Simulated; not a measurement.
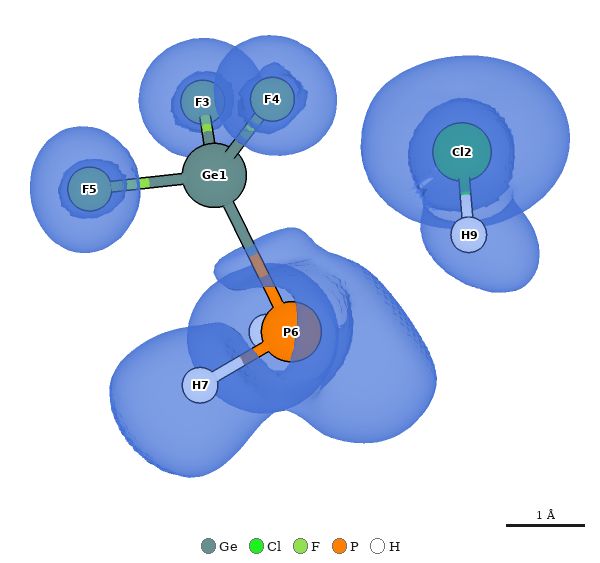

Figure 1: F3GeH2P···HCl. Isosurface of the electron localisation function at 0.75 (blue), seen at a tilt. Core shells and regions of very low density are left out.

Not at a stationary point (largest force 1.2 eV/Å).

All numbers below come from RKS PBE0/def2-SVP.

Input

```
crystal:
  periodic: [false, false, false]
  atoms:
    - { symbol: Ge, position_ang: [0.0, 0.0, 0.0] }
    - { symbol: Cl, position_ang: [0.0, 0.0, 2.57] }
    - { symbol: F, position_ang: [1.5842, 0.0, -0.5594] }
    - { symbol: F, position_ang: [-0.7913, 1.3709, -0.5594] }
    - { symbol: F, position_ang: [-0.7913, -1.3709, -0.5594] }
    - { symbol: P, position_ang: [-2.4389, 0.0, 0.8104] }
    - { symbol: H, position_ang: [-3.2053, -0.8853, 0.0071] }
    - { symbol: H, position_ang: [-2.4887, -0.4268, 2.1638] }
    - { symbol: H, position_ang: [-1.4561, 0.0, 2.0743] }
basis:
  gaussian: { orbitals: def2-SVP }
hamiltonian:
  xc: pbe0
relax:
  f_tol: 0.15
  max_steps: 25
  restrain:
    - { distance: [0, 5], at: 2.27, k: 30.0 }
    - { distance: [8, 1], at: 1.37, k: 30.0 }
    - { distance: [0, 1], at: 3.42, k: 30.0 }
    - { distance: [8, 5], at: 2.62, k: 30.0 }
output:
  orbitals: {}
```

Launched as:

```sh
dft run input.yaml --threads 4 --pin off --max-ram 5120MiB --backend cpu --events-out ev --progress --plain --runs-dir out
```

The fields are those of the run's last geometry, not of the input's.

Q: Describe the localisation domains.

A: At this value the surface marks out three regions wrapped around F (the valence shell of each), one joined region spread over several atoms (Cl, H), in which their bonds and any lone pairs are merged and one joined region spread over several atoms (H, P), in which their bonds and any lone pairs are merged.

Values along some short contacts:
Ge1···Cl2 (3.42 Å): the ELF dips to about 0.05 between them. Ge–F (1.72 Å): the ELF peaks at about 0.80 in the valence shell of F, 0.5 Å from its nucleus, and is about 0.25 at the midpoint.

Cost: the PBE0/def2-SVP relaxation behind this (9 atoms in its input) needed 64 s on 4 threads of Arm Neoverse V1, with a peak memory of 0.36 GiB. The host was shared, and the program was a development build.
